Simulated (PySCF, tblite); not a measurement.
**CH11GeNSi2: geometry, infrared bands and NMR shifts**

What infrared bands and NMR shifts should CH11GeNSi2 (`C[NH][GeH2][SiH2][SiH3]`) show?

The runs use tblite 0.8.0 and PySCF 2.14.0, with density-fitted response routines of our own; the level of theory stands in each step. All values are computed, except where a source is named. Atoms count from 0, in the outputs and in this text.

## Step 1: Starting geometry

16 atoms, charge 0, multiplicity 1; geometry from: force field or distance geometry start.

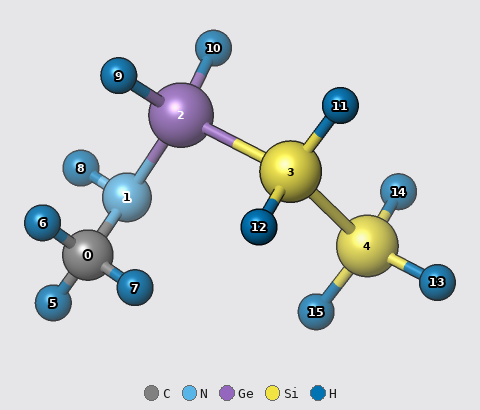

As it starts; carbon grey, nitrogen blue, germanium purple, silicon yellow, hydrogen blue, atoms numbered.

## Step 2: Geometry optimisation with GFN2-xTB

The job: settings as JSON, then the geometry in Å.

```
{"job": {"kind": "relax", "xc": "GFN2-xTB", "basis": "xTB"}, "charge": 0, "multiplicity": 1}
C     -2.182800    -0.400500     0.387800
N     -1.103200    -1.357800     0.310900
Ge    -0.003900    -0.957800    -1.145500
Si     1.075800     1.060900    -0.794000
Si     2.045500     0.990800     1.230600
H     -2.865000    -0.660700     1.232800
H     -2.788800    -0.404500    -0.552900
H     -1.786200     0.627500     0.575200
H     -1.511000    -2.305600     0.134700
H     -0.880700    -0.858200    -2.428200
H      1.041600    -2.075100    -1.325700
H      2.090300     1.257700    -1.824600
H      0.094300     2.152800    -0.809000
H      2.737100     2.267300     1.473200
H      3.015800    -0.101000     1.262000
H      1.013700     0.773100     2.261200
```

Launch:

```console
$ OMP_NUM_THREADS=1 python probes_run.py task.json out
```

One launch serves the whole session: the jobs run in the order shown.

Standard output:

```text
step      E/eV     max force
  0    -436.10671    1.275
  1    -436.17697    0.553
  2    -436.21394    0.599
  3    -436.25112    0.479
  4    -436.28394    0.517
  5    -436.31605    0.497
  6    -436.34370    0.539
  7    -436.36793    0.449
  8    -436.38354    0.271
  9    -436.39285    0.212
 10    -436.39818    0.182
 11    -436.40292    0.187
 12    -436.40812    0.206
 13    -436.41274    0.186
 14    -436.41575    0.161
 15    -436.41746    0.098
 16    -436.41865    0.079
 17    -436.41987    0.087
 18    -436.42137    0.119
 19    -436.42311    0.140
 20    -436.42495    0.114
 21    -436.42667    0.112
 22    -436.42809    0.091
 23    -436.42926    0.085
 24    -436.43017    0.071
 25    -436.43081    0.065
 26    -436.43142    0.060
 27    -436.43220    0.083
 28    -436.43316    0.101
 29    -436.43409    0.078
 30    -436.43480    0.073
 31    -436.43540    0.075
 32    -436.43618    0.090
 33    -436.43721    0.096
 34    -436.43824    0.077
 35    -436.43904    0.083
 36    -436.43970    0.077
 37    -436.44043    0.084
 38    -436.44124    0.087
 39    -436.44188    0.053
 40    -436.44221    0.041
 41    -436.44243    0.036
 42    -436.44276    0.061
 43    -436.44326    0.086
 44    -436.44383    0.084
 45    -436.44423    0.052
 46    -436.44443    0.039
 47    -436.44456    0.036
 48    -436.44470    0.039
 49    -436.44485    0.037
 50    -436.44497    0.021
 51    -436.44502    0.019
 52    -436.44507    0.020
 53    -436.44512    0.023
 54    -436.44518    0.020
 55    -436.44522    0.019
 56    -436.44525    0.018
 57    -436.44529    0.018
 58    -436.44532    0.020
 59    -436.44537    0.020
 60    -436.44541    0.020
 61    -436.44546    0.021
 62    -436.44553    0.031
 63    -436.44562    0.036
 64    -436.44573    0.028
 65    -436.44582    0.023
 66    -436.44588    0.019
 67    -436.44593    0.018
 68    -436.44599    0.021
 69    -436.44607    0.024
 70    -436.44616    0.031
 71    -436.44625    0.032
 72    -436.44634    0.025
 73    -436.44643    0.024
 74    -436.44650    0.019
 75    -436.44656    0.020
 76    -436.44661    0.020
 77    -436.44667    0.021
 78    -436.44672    0.016
 79    -436.44676    0.014
 80    -436.44681    0.019
 81    -436.44687    0.022
 82    -436.44698    0.031
 83    -436.44712    0.036
 84    -436.44728    0.036
 85    -436.44740    0.025
 86    -436.44747    0.024
 87    -436.44752    0.023
 88    -436.44762    0.033
 89    -436.44779    0.052
 90    -436.44803    0.060
 91    -436.44826    0.044
 92    -436.44838    0.025
 93    -436.44844    0.023
 94    -436.44851    0.033
 95    -436.44864    0.049
 96    -436.44884    0.059
 97    -436.44905    0.046
 98    -436.44918    0.026
 99    -436.44926    0.025
100    -436.44934    0.032
101    -436.44951    0.049
102    -436.44980    0.064
103    -436.45016    0.055
104    -436.45045    0.044
105    -436.45063    0.043
106    -436.45076    0.031
107    -436.45092    0.035
108    -436.45106    0.021
109    -436.45112    0.013
110    -436.45114    0.012
111    -436.45117    0.017
112    -436.45121    0.019
113    -436.45126    0.015
114    -436.45130    0.013
115    -436.45131    0.008
```

Relaxation path: (not every step is listed)

```csv
step,energy from step 0 (eV),largest force (eV/Å)
0,0.0000,1.2755
1,-0.0703,0.5535
2,-0.1072,0.5994
3,-0.1444,0.4795
4,-0.1772,0.5166
5,-0.2093,0.4966
6,-0.2370,0.5386
7,-0.2612,0.4486
8,-0.2768,0.2706
18,-0.3147,0.1191
28,-0.3264,0.1014
38,-0.3345,0.0869
48,-0.3380,0.0389
58,-0.3386,0.0197
68,-0.3393,0.0215
78,-0.3400,0.0158
88,-0.3409,0.0328
98,-0.3425,0.0257
108,-0.3443,0.0210
110,-0.3444,0.0124
111,-0.3445,0.0174
112,-0.3445,0.0194
113,-0.3445,0.0153
114,-0.3446,0.0130
115,-0.3446,0.0077
```

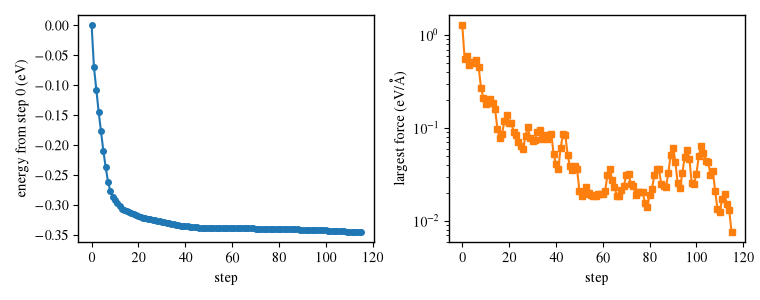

Energy and force, step by step.

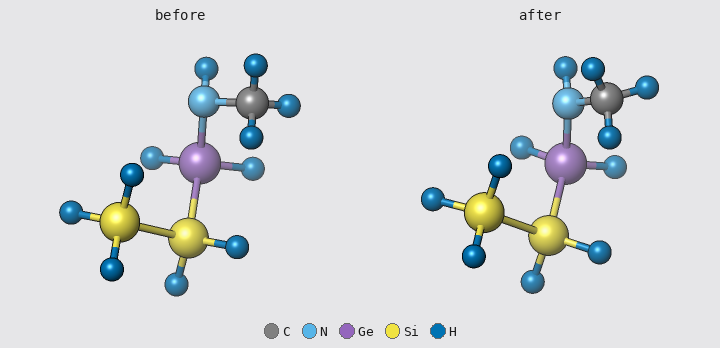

Before and after, at one scale.

Distances of close pairs at the start and the end, largest changes first:

```csv
bond,before (Å),after (Å),change (Å)
Si3–Si4,2.246,2.319,+0.073
N1–H8,1.047,1.011,-0.036
N1–Ge2,1.868,1.834,-0.034
Ge2–Si3,2.316,2.345,+0.029
C0–H7,1.118,1.091,-0.027
Ge2–H10,1.541,1.516,-0.025
C0–H5,1.117,1.093,-0.024
C0–H6,1.119,1.097,-0.022
```

The final coordinates are the input of the step that follows.

## Step 3: Harmonic vibrations with GFN2-xTB

The job: settings as JSON, then the geometry in Å.

```
{"job": {"kind": "ir", "xc": "GFN2-xTB", "basis": "xTB"}, "charge": 0, "multiplicity": 1}
C     -2.071547    -0.385597     0.523491
N     -1.067596    -1.317165     0.046923
Ge    -0.019821    -0.927314    -1.406877
Si     1.118904     1.052100    -0.871841
Si     1.874633     1.004587     1.320144
H     -2.314401    -0.598969     1.567596
H     -3.002135    -0.411667    -0.056082
H     -1.668226     0.626308     0.466316
H     -1.427277    -2.261405     0.081970
H     -0.834757    -0.967494    -2.711606
H      0.796523    -2.200405    -1.505701
H      2.208234     1.221858    -1.843797
H      0.225192     2.190764    -1.143503
H      2.558570     2.246182     1.695768
H      2.827920    -0.087522     1.539494
H      0.788187     0.824682     2.286294
```

Standard output:

```text
mode    cm-1     km/mol
  1      12.5      0.01
  2      38.7      0.12
  3      72.6      0.29
  4      88.1      0.41
  5     134.5      3.36
  6     161.7      1.99
  7     252.1      3.71
  8     313.7     55.92
  9     336.2     17.68
 10     348.6      6.41
 11     445.4      9.60
 12     458.7     16.23
 13     466.0     10.85
 14     497.3     86.36
 15     564.3      6.14
 16     604.7    500.13
 17     610.2    191.64
 18     624.5    244.86
 19     697.0    257.77
 20     778.9    511.86
 21     806.2    141.72
 22     814.1     86.82
 23     823.6    268.44
 24     864.5    227.79
 25    1046.9     21.30
 26    1099.5     28.56
 27    1119.2     19.87
 28    1331.5     17.62
 29    1425.9      0.88
 30    1492.4      1.07
 31    1509.7      1.92
 32    1696.2    670.36
 33    1890.9    494.73
 34    2156.0    276.11
 35    2182.9    215.64
 36    2226.9    325.96
 37    2229.5    360.32
 38    2241.2    287.31
 39    2888.3     76.90
 40    2955.5     61.83
 41    2985.0     49.57
 42    3400.4      7.83
```

Hardware: 1 thread of Arm Neoverse N1, shared host.

Which atoms move in the most intense modes:

```csv
cm⁻¹,km/mol,atoms
605,500.1,"H11 39 %, H10 24 %, H12 13 %"
779,511.9,"H14 27 %, H15 26 %, H13 24 %"
1696,670.4,H9 96 %
1891,494.7,H10 96 %
2156,276.1,H12 94 %
2227,326.0,H13 95 %
2230,360.3,H14 95 %
2241,287.3,H15 94 %
```

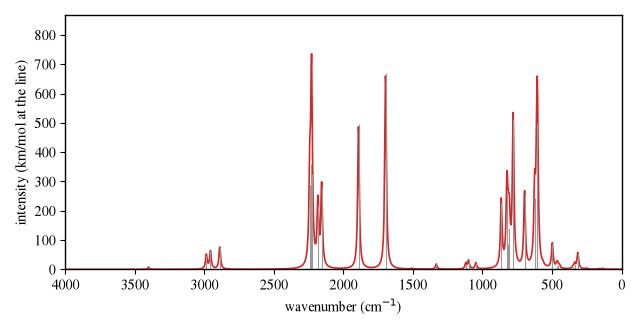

The infrared spectrum from these modes, unscaled. Lines are broadened to a width of 14 cm⁻¹ (Lorentzian).

## Step 4: Shielding tensors: PBE0/pcSseg-1

Same as in step 3 but for these lines:

```diff
@@ -1,2 +1,2 @@
-{"job": {"kind": "ir", "xc": "GFN2-xTB", "basis": "xTB"}, "charge": 0, "multiplicity": 1}
+{"job": {"kind": "nmr", "xc": "PBE0", "basis": "pcSseg-1"}, "charge": 0, "multiplicity": 1}
 C     -2.071547    -0.385597     0.523491
```

Level: GIAO PBE0/pcSseg-1 NMR shielding, non-relativistic, gas phase.

Standard output:

```text
coarse grid: 57736 points
cycle   1  E = -2754.5050268186  dE = -6.133e-01  |g| = 9.014e-01  |ddm| = 3.550e+00
cycle   2  E = -2754.4497168481  dE =  5.531e-02  |g| = 9.914e-01  |ddm| = 1.149e+00
cycle   3  E = -2754.5663916024  dE = -1.167e-01  |g| = 1.674e-01  |ddm| = 8.417e-01
cycle   4  E = -2754.5719739646  dE = -5.582e-03  |g| = 5.614e-02  |ddm| = 1.805e-01
cycle   5  E = -2754.5724737007  dE = -4.997e-04  |g| = 7.224e-03  |ddm| = 4.969e-02
cycle   6  E = -2754.5724848041  dE = -1.110e-05  |g| = 1.383e-03  |ddm| = 1.029e-02
cycle   7  E = -2754.5724854521  dE = -6.480e-07  |g| = 2.866e-04  |ddm| = 2.648e-03
final grid: 118184 points
cycle   8  E = -2754.5724625498  dE = -4.864e-08  |g| = 2.504e-04  |ddm| = 1.517e-03
cycle   9  E = -2754.5724625497  dE =  9.550e-11  |g| = 2.698e-04  |ddm| = 5.889e-04
cycle  10  E = -2754.5724625680  dE = -1.826e-08  |g| = 3.202e-05  |ddm| = 2.744e-04
cycle  11  E = -2754.5724625681  dE = -1.678e-10  |g| = 7.360e-06  |ddm| = 3.347e-05
converged SCF energy = -2754.5724625681

GIAO shielding tensors (ppm)
atom      isotropic    diamagn.    paramagn.     s11        s22        s33       span
  0 C      149.779     245.036     -95.257    127.364    137.825    184.147     56.782
  1 N      257.234     323.008     -65.774    220.227    241.349    310.126     89.899
  2 Ge    1457.843    2757.718   -1299.875   1297.655   1414.477   1661.397    363.741
  3 Si     473.232     880.997    -407.764    456.941    465.460    497.296     40.355
  4 Si     464.764     879.719    -414.955    457.080    460.679    476.531     19.451
  5 H       28.606      29.372      -0.766     23.949     25.695     36.174     12.225
  6 H       28.812      28.856      -0.044     23.688     26.232     36.517     12.829
  7 H       29.483      31.690      -2.206     24.547     29.802     34.101      9.553
  8 H       32.282      32.756      -0.475     21.219     30.787     44.839     23.619
  9 H       26.396      29.215      -2.819     19.313     21.537     38.338     19.025
 10 H       27.087      30.162      -3.075     20.899     22.293     38.069     17.171
 11 H       28.326      28.847      -0.521     24.337     25.758     34.883     10.547
 12 H       27.993      29.264      -1.272     24.237     25.867     33.873      9.637
 13 H       28.123      28.245      -0.122     24.423     25.384     34.562     10.139
 14 H       28.142      28.914      -0.772     24.511     26.124     33.792      9.281
 15 H       28.070      29.463      -1.392     23.829     27.527     32.855      9.026
```

It took 61 s on 1 thread of Arm Neoverse N1, shared host; peak memory 0.96 GiB.

Shifts follow as δ = σ(reference) − σ, with reference shieldings (ppm) from runs at the same level and on the same kind of geometry: 1H TMS 31.72, 13C TMS 186.9, 29Si TMS 349.2, 15N NH3 267.7, 73Ge GeMe4 1331. The references are single molecules in the gas phase, so shifts against H2O, NH3, PH3, H3PO4 or CFCl3 are not on the usual liquid scales and can be off by tens of ppm. Atoms listed in one row are averaged.

```csv
atoms,environment,σ (ppm),δ (ppm)
C0,methyl carbon bonded to N,149.8,37.1
"H9, H10","hydrogen on a germanium bonded to N, Si",26.74,4.98
"H13, H14, H15",hydrogen on a silicon bonded to Si,28.11,3.61
"H11, H12","hydrogen on a silicon bonded to Ge, Si",28.16,3.56
"H5, H6, H7",hydrogen on a methyl carbon bonded to N,28.97,2.75
H8,"hydrogen on a nitrogen bonded to C, Ge",32.28,-0.56
N1,"nitrogen bonded to C, Ge, H",257.2,10.5
Ge2,"germanium bonded to N, Si, 2 H",1458,-127
Si4,"silicon bonded to Si, 3 H",464.8,-115.6
Si3,"silicon bonded to Ge, Si, 2 H",473.2,-124.1
```

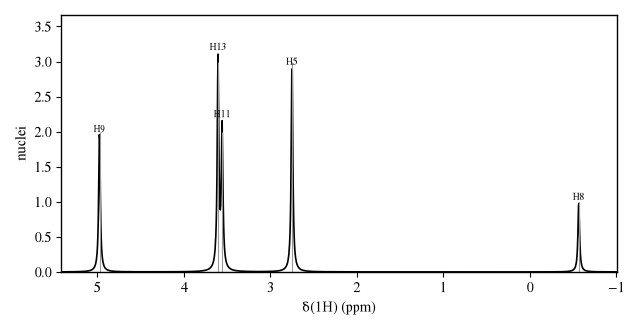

1H lines at the computed shifts, without couplings. Lines are broadened to a width of 0.02 ppm (Lorentzian).

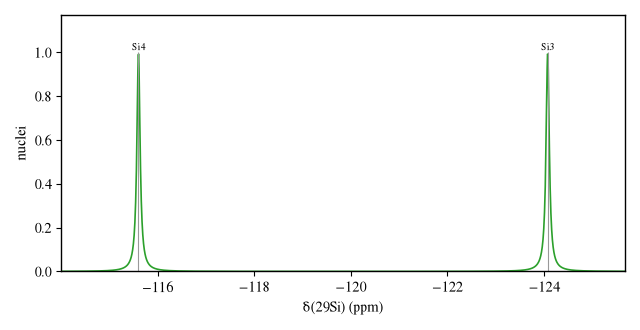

29Si lines at the computed shifts, without couplings. Lines are broadened to a width of 0.08 ppm (Lorentzian).

Charges from the same density, by scheme (e):

```csv
atoms,Mulliken,IAO,Hirshfeld,ESP fit
C0,-0.10,-0.29,-0.08,-0.06
N1,-0.74,-0.64,-0.26,-0.69
Ge2,0.25,0.49,0.27,0.31
Si3,0.08,0.14,0.15,0.10
Si4,0.24,0.31,0.22,0.22
```

IAO charges:

C0 -0.29; N1 -0.64; Ge2 0.49; Si3 0.14; Si4 0.31; H5 0.14; H6 0.12; H7 0.13; H8 0.25; H9 -0.11; H10 -0.09; H11 -0.08; H12 -0.08; H13 -0.10; H14 -0.09; H15 -0.09

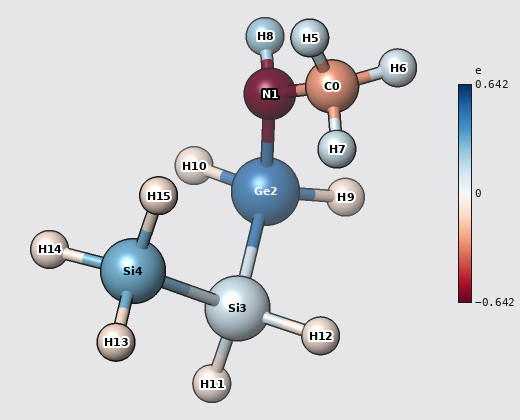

IAO charges, as colours on the atoms.

Mayer bond orders: C0–N1 0.97, N1–Ge2 0.90, Ge2–Si3 0.90, Si3–Si4 0.89.

The fields below are evaluated on a grid from the run's orbitals.

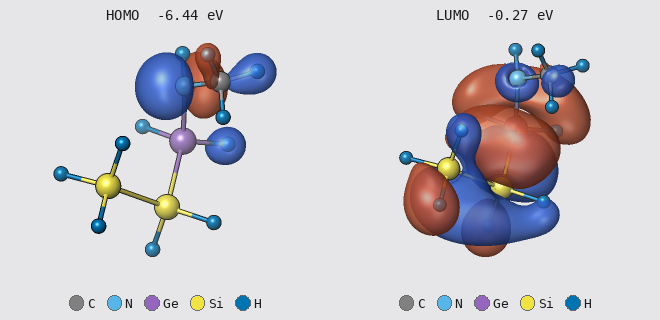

Frontier orbitals at PBE0/pcSseg-1; each surface holds 70 % of the orbital's density, blue and red mark the sign.

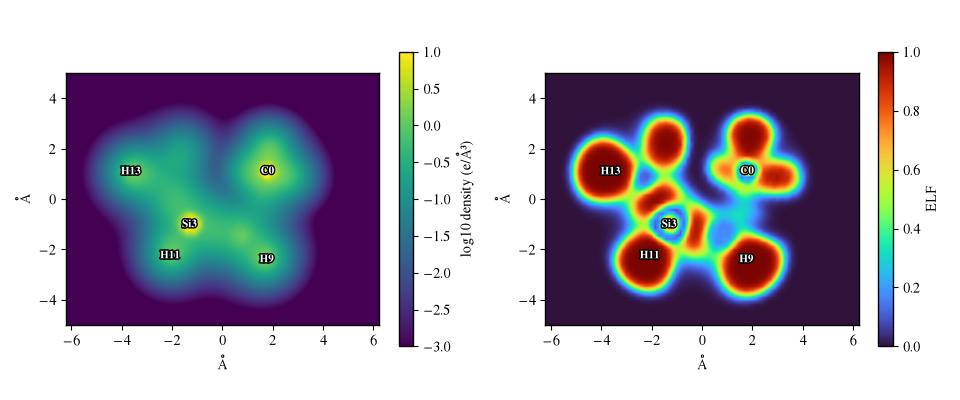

Density (left) and ELF (right) in a plane through or near 5 of the atoms.

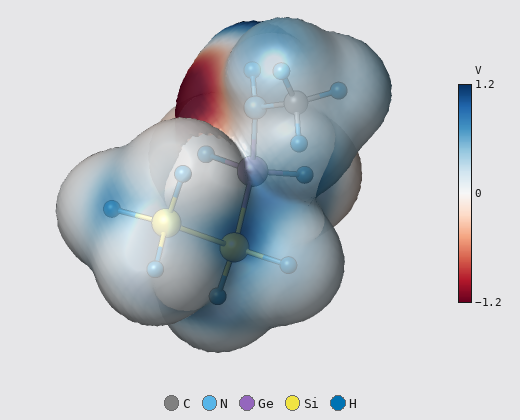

Electrostatic potential on the surface of density 0.002 e/bohr³; red is low, blue high. It runs from -1.14 V near N1 to 1.20 V near H8.

## Step 5: Summary of results

| quantity | value |
| --- | --- |
| strongest single infrared mode (GFN2-xTB) | 1696 cm⁻¹, 670 km/mol |
| zero-point energy (GFN2-xTB) | 66.8 kcal/mol |
| 13C shifts against TMS (PBE0/pcSseg-1) | 37.1 ppm |
| 1H shifts against TMS (PBE0/pcSseg-1, means over atoms taken as alike) | 4.98, 3.61, 3.56, 2.75, -0.56 ppm |
| 15N shifts against NH3 (PBE0/pcSseg-1) | 10.5 ppm |
| 73Ge shifts against GeMe4 (PBE0/pcSseg-1) | -127 ppm |
| 29Si shifts against TMS (PBE0/pcSseg-1) | -115.6, -124.1 ppm |
| surface potential, least and greatest | -1.14 V and 1.20 V |

**Reading.** Relaxing lowered the energy by 0.345 eV in 115 steps; the close pair that moved most is Si3–Si4, from 2.246 to 2.319 Å. All 42 modes are real, so the xTB geometry is a minimum. The strongest single mode, at 1696 cm⁻¹, moves mainly H9. GFN2-xTB is a fitted tight-binding method: band positions and strengths are rough. Its intensities can rank the bands wrongly. At PBE0/pcSseg-1: Shielding is most anisotropic at Ge2 (span 364 ppm, paramagnetic term -1300 ppm). Spin-orbit coupling is left out, which matters for shieldings and couplings at and beside the heavy atoms.
